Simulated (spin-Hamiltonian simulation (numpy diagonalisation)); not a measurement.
# Repolarisation of muonium with an anisotropic coupling

Computed from the exact levels of a muon and an electron spin that couple to one another. The muon's hyperfine coupling is 457 MHz along its axis and 157 MHz across it; the field makes 35.3° with the axis. In the right-hand plot larger points have a larger amplitude, and those under 0.02 are left out.

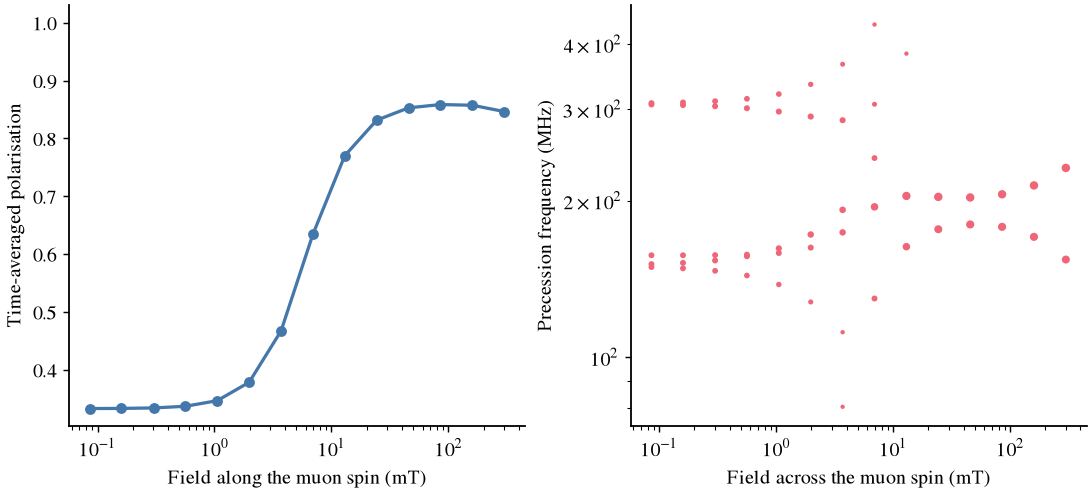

At the lowest field the muon keeps 33 % of its polarisation on average; at 300 mT along its spin it keeps 85 %. At 300 mT across the spin two frequencies remain, 154.08 and 231.13 MHz. Their sum, 385.2 MHz, is close to the coupling for this field direction, √(A∥² cos²θ + A⊥² sin²θ) = 383.9 MHz.
